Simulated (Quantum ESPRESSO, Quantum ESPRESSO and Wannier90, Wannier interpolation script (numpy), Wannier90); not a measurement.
**Spin Hall response of 2H PtSeTe monolayer**

Aim: the intrinsic spin Hall conductivity of 2H PtSeTe monolayer and its change with filling.

Program: Quantum ESPRESSO and Wannier90. Level of theory: PBE, plane waves, spinors with spin–orbit coupling; Wannier interpolation. Results are calculated unless marked as measured.

## Step 1: The starting structure

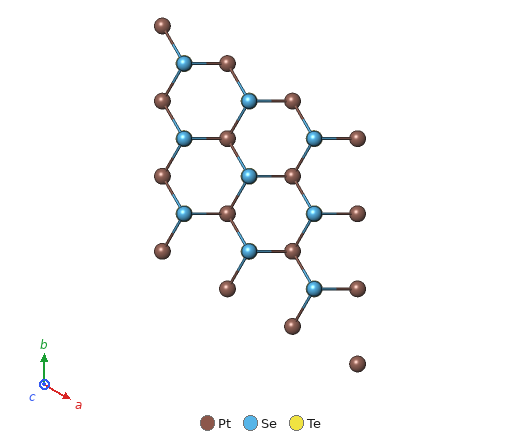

The starting structure, seen from above (platinum brown, selenium blue, tellurium yellow). 3×3×1 cells are drawn. Bonds to atoms that aren't drawn are left out. Some periodic images of atoms are drawn too.

The cell holds 3 atoms: 1 Pt, 1 Se and 1 Te. Cell: a = 3.376 Å, b = 3.376 Å, c = 16.430 Å, α = 90.0°, β = 90.0°, γ = 120.0°. own sheet built from covalent radii, 13 A of vacuum; start for a relaxation. Vacuum lies along c.

 

## Step 2: Coarse relaxation

The built sheet is only a guess, so atoms and in-plane cell are relaxed first, cheaply: no spin–orbit coupling and a coarse mesh. The height of the cell is held.

Contents of relax.in:

```
&control
  calculation = 'vc-relax', prefix = 'w', outdir = './tmp', pseudo_dir = './pseudo', forc_conv_thr = 2e-03, etot_conv_thr = 1e-5, nstep = 45
/
&system
  ibrav = 0, nat = 3, ntyp = 3
  ecutwfc = 77
  occupations = 'smearing', smearing = 'fd', degauss = 0.003675
/
&electrons
  conv_thr = 1e-09, mixing_beta = 0.4, electron_maxstep = 100
/
&ions
/
&cell
  cell_dofree = '2Dxy', press_conv_thr = 2.0
/
CELL_PARAMETERS angstrom
 3.3761000000 0.0000000000 0.0000000000
 -1.6880500000 2.9237880000 0.0000000000
 0.0000000000 0.0000000000 16.4300000000
ATOMIC_SPECIES
 Pt 1.0 Pt.upf
 Se 1.0 Se.upf
 Te 1.0 Te.upf
ATOMIC_POSITIONS crystal
 Pt 0.0000000000 0.0000000000 0.5054251300
 Se 0.3333333300 0.6666666700 0.6015584600
 Te 0.3333333300 0.6666666700 0.3930164100
K_POINTS automatic
 6 6 1 0 0 0
```

Command:

```sh
$ OMP_NUM_THREADS=1 mpirun -n 4 pw.x -nk 4 -in relax.in > relax.out
```

The log of the run:

```text
[excerpt: banner, timings and solver notes left out]
Program PWSCF v.7.5 starts
     bravais-lattice index     =            0
     lattice parameter (alat)  =       6.3799  a.u.
     unit-cell volume          =    1094.4485 (a.u.)^3
     number of atoms/cell      =            3
     number of atomic types    =            3
     number of electrons       =        50.00
     number of Kohn-Sham states=           30
[...]
Called by electrons:
     Called by c_bands:
     Called by *egterg:
     Called by h_psi:
                                        0.00s GPU  (    1105 calls)
     General routines
     Parallel routines
=------------------------------------------------------------------------------=
   JOB DONE.
=------------------------------------------------------------------------------=
=------------------------------------------------------------------------------=
   JOB DONE.
=------------------------------------------------------------------------------=
[key lines of the parts left out:]
!    total energy              =    -713.36313869 Ry
the Fermi energy is     2.2541 ev
convergence has been achieved in  14 iterations
```

Elapsed: 2.9 min, on 4 MPI ranks of Arm Neoverse V2, shared host.

Over 13 geometries the lattice constant goes from 3.376 to 3.578 Å and the thickness between the outer atoms from 3.43 to 3.27 Å; the total force ends at 0.003 eV/Å.

## Step 3: Relaxation

A finer mesh and a tighter force limit carry the relaxation on; a new start also renews the basis for the changed cell.

Contents of relax.in:

```
&control
  calculation = 'vc-relax', prefix = 'w', outdir = './tmp', pseudo_dir = './pseudo', forc_conv_thr = 4e-04, etot_conv_thr = 1e-5, nstep = 45
/
&system
  ibrav = 0, nat = 3, ntyp = 3
  ecutwfc = 77
  occupations = 'smearing', smearing = 'fd', degauss = 0.003675
/
&electrons
  conv_thr = 1e-09, mixing_beta = 0.4, electron_maxstep = 100
/
&ions
/
&cell
  cell_dofree = '2Dxy', press_conv_thr = 0.5
/
CELL_PARAMETERS angstrom
 3.5777666038 0.0000000000 0.0000000000
 -1.7888833019 3.0984367677 0.0000000000
 0.0000000000 0.0000000000 16.4300000000
ATOMIC_SPECIES
 Pt 1.0 Pt.upf
 Se 1.0 Se.upf
 Te 1.0 Te.upf
ATOMIC_POSITIONS crystal
 Pt 0.0000000000 0.0000000000 0.5041913746
 Se 0.3333333333 0.6666666667 0.5974751149
 Te 0.3333333333 0.6666666667 0.3983335105
K_POINTS automatic
 7 7 1 0 0 0
```

The log of the run:

```text
[excerpt: banner, timings and solver notes left out]
[banner, memory and clock lines left out]
     bravais-lattice index     =            0
     lattice parameter (alat)  =       6.7610  a.u.
     unit-cell volume          =    1229.1045 (a.u.)^3
     number of atoms/cell      =            3
     number of atomic types    =            3
     number of electrons       =        50.00
     number of Kohn-Sham states=           30
[...]
total   stress  (Ry/bohr**3)                   (kbar)     P=        3.05
   0.00003654  -0.00000000   0.00000000            5.38       -0.00        0.00
  -0.00000000   0.00003654   0.00000000           -0.00        5.38        0.00
   0.00000000   0.00000000  -0.00001094            0.00        0.00       -1.61
     XML data file, charge density, pseudopotentials, collected wavefunctions
                                        0.00s GPU  (    1149 calls)
                                        0.00s GPU  (    1149 calls)
[key lines of the parts left out:]
!    total energy              =    -713.36932001 Ry
the Fermi energy is     1.8952 ev
convergence has been achieved in  14 iterations
```

Run time: 3.7 min. Hardware: 4 MPI ranks.

Over 14 geometries the lattice constant goes from 3.578 to 3.712 Å and the thickness between the outer atoms from 3.27 to 3.09 Å; the total force ends at 0.0013 eV/Å.

## Step 4: Self-consistent run

Without spin–orbit coupling the spin Hall conductivity of a non-magnetic crystal vanishes, so the run uses two-component states. It also sets the energy scale for the windows of the Wannier step.

Contents of scf.in:

```
&control
  calculation = 'scf', prefix = 'w', outdir = './tmp', pseudo_dir = './pseudo'
/
&system
  ibrav = 0, nat = 3, ntyp = 3
  ecutwfc = 73
  occupations = 'smearing', smearing = 'fd', degauss = 0.003675
  nbnd = 59
  noncolin = .true., lspinorb = .true.
/
&electrons
  conv_thr = 1e-09, mixing_beta = 0.4, mixing_mode = 'plain', electron_maxstep = 100
/
CELL_PARAMETERS angstrom
 3.71166488 0.00000000 0.00000000
 -1.85583244 3.21439607 0.00000000
 0.00000000 0.00000000 16.43000000
ATOMIC_SPECIES
 Pt 1.0 Pt.upf
 Se 1.0 Se.upf
 Te 1.0 Te.upf
ATOMIC_POSITIONS crystal
 Pt 0.00000000 0.00000000 0.50275058
 Se 0.33333333 0.66666667 0.59252541
 Te 0.33333333 0.66666667 0.40472401
K_POINTS automatic
 7 7 1 0 0 0
```

Command:

```sh
$ OMP_NUM_THREADS=1 mpirun -n 4 pw.x -nk 4 -in scf.in > scf.out
```

The log of the run:

```text
[excerpt: banner, timings and solver notes left out]
[banner, memory and clock lines left out]
     bravais-lattice index     =            0
     lattice parameter (alat)  =       7.0140  a.u.
     unit-cell volume          =    1322.8247 (a.u.)^3
     number of atoms/cell      =            3
     number of atomic types    =            3
     number of electrons       =        50.00
     number of Kohn-Sham states=           59
     kinetic-energy cutoff     =      73.0000  Ry
     charge density cutoff     =     292.0000  Ry
     scf convergence threshold =      1.0E-09
     mixing beta               =       0.4000
     number of iterations used =            8  plain     mixing
     Exchange-correlation= PBE
                           (   1   4   3   4   0   0   0)
     Non magnetic calculation with spin-orbit
     celldm(1)=   7.014030  celldm(2)=   0.000000  celldm(3)=   0.000000
     celldm(4)=   0.000000  celldm(5)=   0.000000  celldm(6)=   0.000000
     crystal axes: (cart. coord. in units of alat)
               a(1) = (   1.000000   0.000000   0.000000 )
               a(2) = (  -0.500000   0.866025   0.000000 )
               a(3) = (   0.000000   0.000000   4.426585 )
     reciprocal axes: (cart. coord. in units 2 pi/alat)
               b(1) = (  1.000000  0.577350 -0.000000 )
               b(2) = (  0.000000  1.154701  0.000000 )
               b(3) = (  0.000000 -0.000000  0.225908 )
     PseudoPot. # 1 for Pt read from file:
     ./pseudo/Pt.upf
     Pseudo is Norm-conserving + core correction, Zval = 18.0
     Generated using ONCVPSP code by D. R. Hamann
     PseudoPot. # 2 for Se read from file:
     ./pseudo/Se.upf
     Pseudo is Norm-conserving + core correction, Zval = 16.0
     Generated using ONCVPSP code by D. R. Hamann
     PseudoPot. # 3 for Te read from file:
     ./pseudo/Te.upf
     Pseudo is Norm-conserving + core correction, Zval = 16.0
     Generated using ONCVPSP code by D. R. Hamann
     atomic species   valence    mass     pseudopotential
     Pt               18.00     1.00000     Pt( 1.00)
     Se               16.00     1.00000     Se( 1.00)
     Te               16.00     1.00000     Te( 1.00)
      6 Sym. Ops. (no inversion) found
   Cartesian axes
     site n.     atom                  positions (alat units)
         1        Pt     tau(   1) = (   0.0000000   0.0000000   2.2254682  )
[... cut ...]
   -47.0663 -47.0618 -47.0503 -47.0475 -46.1739 -46.1736 -46.1696 -46.1694
   -46.1658 -46.1650 -36.7351 -36.7349 -36.7212 -36.7207 -35.2742 -35.2736
   -35.2615 -35.2612 -35.2547 -35.2546 -12.0991 -12.0761 -10.3771 -10.3489
    -4.0060  -3.9571  -3.6192  -3.5120  -3.1205  -3.0474  -2.7778  -2.7113
    -2.2399  -2.2041  -1.3803  -1.2462   0.2099   0.2462   1.0348   1.1535
     1.2947   1.3896   1.5807   1.8258   2.9382   3.0708   6.1391   6.1756
     6.4646   6.5581   7.0109
          k = 0.1429 0.4124 0.0000 ( 13905 PWs)   bands (ev):
   -96.9105 -96.9105 -62.2065 -62.2064 -47.3797 -47.3764 -47.1736 -47.1646
   -47.0648 -47.0588 -47.0553 -47.0493 -46.1735 -46.1729 -46.1701 -46.1695
   -46.1652 -46.1645 -36.7339 -36.7335 -36.7206 -36.7201 -35.2722 -35.2717
   -35.2618 -35.2612 -35.2535 -35.2532 -11.7053 -11.6713  -9.9886  -9.9546
    -4.3703  -4.3345  -3.6677  -3.5294  -3.2866  -3.1149  -2.8431  -2.7441
    -2.0390  -1.9532  -1.7854  -1.3259  -0.6200  -0.4943  -0.1140   0.0239
     0.7127   0.9748   2.0880   2.2222   3.0134   3.0859   5.3841   5.4937
     7.1805   7.2081   7.7899
          k = 0.1429 0.5774 0.0000 ( 13920 PWs)   bands (ev):
   -96.9105 -96.9105 -62.2068 -62.2067 -47.3798 -47.3779 -47.1753 -47.1642
   -47.0628 -47.0594 -47.0564 -47.0512 -46.1735 -46.1728 -46.1705 -46.1698
   -46.1649 -46.1645 -36.7334 -36.7329 -36.7202 -36.7200 -35.2711 -35.2711
   -35.2618 -35.2611 -35.2529 -35.2526 -11.5186 -11.4828  -9.7569  -9.7313
    -4.6880  -4.6279  -3.8685  -3.7379  -3.3197  -3.1147  -2.6988  -2.6352
    -1.8486  -1.7028  -1.5111  -1.4377  -1.1182  -0.8225  -0.6633  -0.4451
     0.3857   0.8917   2.4839   2.5168   3.0294   3.0888   4.6897   4.8234
     7.4602   7.6574   8.0889
          k = 0.2857 0.4949 0.0000 ( 13924 PWs)   bands (ev):
   -96.9105 -96.9105 -62.2068 -62.2067 -47.3805 -47.3776 -47.1777 -47.1615
   -47.0649 -47.0602 -47.0559 -47.0498 -46.1736 -46.1726 -46.1707 -46.1696
   -46.1651 -46.1646 -36.7333 -36.7326 -36.7203 -36.7199 -35.2704 -35.2702
   -35.2624 -35.2613 -35.2530 -35.2526 -11.4870 -11.4346  -9.7115  -9.6718
    -4.4056  -4.3107  -4.0712  -3.9441  -3.1672  -2.9170  -2.6331  -2.5196
    -2.2915  -2.2054  -1.8643  -1.4742  -1.0152  -0.9792  -0.8678  -0.6569
     0.5519   1.1649   1.9787   2.0707   3.0440   3.1848   5.3149   5.4458
     6.4094   6.7254   8.4648
     the Fermi energy is     1.9192 ev
!    total energy              =    -713.67013210 Ry
     estimated scf accuracy    <          9.0E-11 Ry
     smearing contrib. (-TS)   =      -0.00135432 Ry
     internal energy E=F+TS    =    -713.66877778 Ry
     The total energy is F=E-TS. E is the sum of the following terms:
     one-electron contribution =   -2288.46976735 Ry
     hartree contribution      =    1141.58000004 Ry
     xc contribution           =    -145.26120666 Ry
     ewald contribution        =     578.48219619 Ry
     convergence has been achieved in  12 iterations
     XML data file, charge density, pseudopotentials, collected wavefunctions
                                        0.00s GPU  (     133 calls)
                                        0.00s GPU  (     133 calls)
```

Wall time 77 s (4 MPI ranks); 5.1 min of CPU time.

Read from the output:

| Quantity | Value |
| --- | --- |
| Fermi energy | 1.919 eV |

The run, held to time reversal, converged; its Fermi energy lies at 1.92 eV on this program's zero.

## Step 5: Reference path

A path that lies mostly off the mesh serves as the test of the interpolation.

Contents of bands.in:

```
&control
  calculation = 'bands', prefix = 'w', outdir = './tmp', pseudo_dir = './pseudo', verbosity = 'low'
/
&system
  ibrav = 0, nat = 3, ntyp = 3
  ecutwfc = 73
  occupations = 'smearing', smearing = 'fd', degauss = 0.003675
  nbnd = 59
  noncolin = .true., lspinorb = .true.
/
&electrons
  conv_thr = 1e-09, mixing_beta = 0.4, mixing_mode = 'plain', electron_maxstep = 100, diago_full_acc = .true.
/
CELL_PARAMETERS angstrom
 3.71166488 0.00000000 0.00000000
 -1.85583244 3.21439607 0.00000000
 0.00000000 0.00000000 16.43000000
ATOMIC_SPECIES
 Pt 1.0 Pt.upf
 Se 1.0 Se.upf
 Te 1.0 Te.upf
ATOMIC_POSITIONS crystal
 Pt 0.00000000 0.00000000 0.50275058
 Se 0.33333333 0.66666667 0.59252541
 Te 0.33333333 0.66666667 0.40472401
K_POINTS crystal_b
4
 0.00000000 0.00000000 0.00000000 10
 0.50000000 0.00000000 0.00000000 10
 0.33333333 0.33333333 0.00000000 10
 0.00000000 0.00000000 0.00000000 10
```

Command:

```sh
$ OMP_NUM_THREADS=1 mpirun -n 4 pw.x -nk 4 -in bands.in > bands.out
```

The log of the run:

```text
[excerpt: banner, timings and solver notes left out]
[banner, memory and clock lines left out]
     bravais-lattice index     =            0
     lattice parameter (alat)  =       7.0140  a.u.
     unit-cell volume          =    1322.8247 (a.u.)^3
     number of atoms/cell      =            3
     number of atomic types    =            3
     number of electrons       =        50.00
     number of Kohn-Sham states=           59
     kinetic-energy cutoff     =      73.0000  Ry
     charge density cutoff     =     292.0000  Ry
     Exchange-correlation= PBE
[...]
-47.0650 -47.0650 -47.0457 -47.0457 -46.1739 -46.1739 -46.1689 -46.1689
   -46.1659 -46.1659 -36.7367 -36.7367 -36.7216 -36.7216 -35.2767 -35.2767
   -35.2610 -35.2610 -35.2563 -35.2563 -12.5578 -12.5578 -10.7366 -10.7366
    -4.4021  -4.4021  -3.3279  -3.3279  -2.7794  -2.7794  -2.5979  -2.5979
    -1.9821  -1.9821  -0.8141  -0.8141   0.3030   0.3030   2.2830   2.2830
     2.4849   2.4849   2.9186   2.9186   3.4875   3.4875   4.5851   4.5851
     5.7511   5.7511   6.1919
     XML data file, pseudopotentials, collected wavefunctions
                                        0.00s GPU  (     780 calls)
                                        0.00s GPU  (     780 calls)
```

Run time: 3.8 min. Hardware: 4 MPI ranks; 15 min of CPU time.

## Step 6: States on the Wannier mesh

This interface needs every point of a uniform mesh, without symmetry, and many empty states for the outer window.

Contents of nscf.in:

```
&control
  calculation = 'nscf', prefix = 'w', outdir = './tmp', pseudo_dir = './pseudo', verbosity = 'low'
/
&system
  ibrav = 0, nat = 3, ntyp = 3
  ecutwfc = 73
  occupations = 'smearing', smearing = 'fd', degauss = 0.003675
  nbnd = 122
  noncolin = .true., lspinorb = .true.
  nosym = .true., noinv = .true.
/
&electrons
  conv_thr = 1e-09, mixing_beta = 0.4, mixing_mode = 'plain', electron_maxstep = 100, diago_full_acc = .true.
/
CELL_PARAMETERS angstrom
 3.71166488 0.00000000 0.00000000
 -1.85583244 3.21439607 0.00000000
 0.00000000 0.00000000 16.43000000
ATOMIC_SPECIES
 Pt 1.0 Pt.upf
 Se 1.0 Se.upf
 Te 1.0 Te.upf
ATOMIC_POSITIONS crystal
 Pt 0.00000000 0.00000000 0.50275058
 Se 0.33333333 0.66666667 0.59252541
 Te 0.33333333 0.66666667 0.40472401
K_POINTS crystal
16
 0.0000000000 0.0000000000 0.0000000000 0.06250000
 0.0000000000 0.2500000000 0.0000000000 0.06250000
 0.0000000000 0.5000000000 0.0000000000 0.06250000
 ... (the rest of the uniform mesh)
```

Command:

```sh
$ OMP_NUM_THREADS=1 mpirun -n 4 pw.x -nk 4 -in nscf.in > nscf.out
```

The log of the run:

```text
[excerpt: banner, timings and solver notes left out]
[banner, memory and clock lines left out]
     bravais-lattice index     =            0
     lattice parameter (alat)  =       7.0140  a.u.
     unit-cell volume          =    1322.8247 (a.u.)^3
     number of atoms/cell      =            3
     number of atomic types    =            3
     number of electrons       =        50.00
     number of Kohn-Sham states=          122
     kinetic-energy cutoff     =      73.0000  Ry
     charge density cutoff     =     292.0000  Ry
[...]
13.8502  13.8612  14.0252  14.0344  15.1289  15.2920  15.7130  15.7435
    16.4034  16.6245  16.8863  17.0103  17.0311  17.0509  17.2024  17.2448
    17.4424  17.5002  17.7894  17.8401  17.9013  17.9365  18.6945  18.7447
    18.9424  19.0906  20.0946  20.1334  20.2204  20.2349  20.3255  20.3892
    20.9906  20.9933
     the Fermi energy is     1.8765 ev
     (compare with:     1.9192 eV, computed in scf)
     XML data file, pseudopotentials, collected wavefunctions
                                        0.00s GPU  (     258 calls)
                                        0.00s GPU  (     258 calls)
```

Run time: 5.4 min. Hardware: 4 MPI ranks; 22 min of CPU time.

## Step 7: The interface to Wannier90

Overlaps between neighbouring points give spreads and the position operator; the spin matrices serve the spin current.

Contents of pw2wan.in:

```
&inputpp
  outdir = './tmp', prefix = 'w', seedname = 'w'
  write_mmn = .true., write_amn = .true., write_spn = .true., spn_formatted = .true.
/
```

Command:

```sh
$ OMP_NUM_THREADS=1 mpirun -n 4 pw2wannier90.x -in pw2wan.in > pw2wannier90.out
```

The log of the run:

```text
[excerpt: banner, timings and solver notes left out]
[banner, memory and clock lines left out]
     Reading nscf_save data
     ./tmp/w.save/
     IMPORTANT: XC functional enforced from input :
     Exchange-correlation= PBE
                           (   1   4   3   4   0   0   0)
     Any further DFT definition will be discarded
     Please, verify this is what you really want
     Reading collected, re-writing distributed wavefunctions
      Spin CASE ( non-collinear )
  Wannier mode is: standalone
  -----------------
  *** Reading nnkp
  -----------------
[...]
0.000000    0.000000    2.225466  2  1  1    1.000000
[... cut ...]
  *** Compute  A projections
  Number of local k points =       16
  AMN calculated
  ---------------
  *** Compute  M
  ---------------
  Number of local k points =       16
  MMN calculated
  ------------------
  *** Compute  Spin
  ------------------
  Number of local k points =       16
  SPIN calculated
  *** Orbital terms are not computed
  *** SHC terms are not computed
  ----------------
  *** Write bands
  ----------------
  *** Plot info is not printed
  *** Parity info is not printed
  ------------
  *** Stop pp
  ------------
     Internal routines:
     Internal routines:
```

Elapsed: 35 s, on 4 MPI ranks; 2.3 min of CPU time.

(Continued in part 2 of 3.)

[Logs and program files are shortened in this print: banners, set-up blocks, solver, clock and traceback lines can be left out without a mark of their own.]

[Logs are printed without paths, hosts, clocks, repeated set-up lines and the standing remarks that a program may print on its own settings, such as how far it seeks lower states.]

[Hosts, paths, dates, database ids (printed as entryN), source tags and the programs' standing remarks are cut or masked in the printed files.]

[Where a cell is said to come from a database of computed structures, the database is the Materials Project.]

[Lattice constants of own cells that a recipe calls measured were typed without a cited source.]
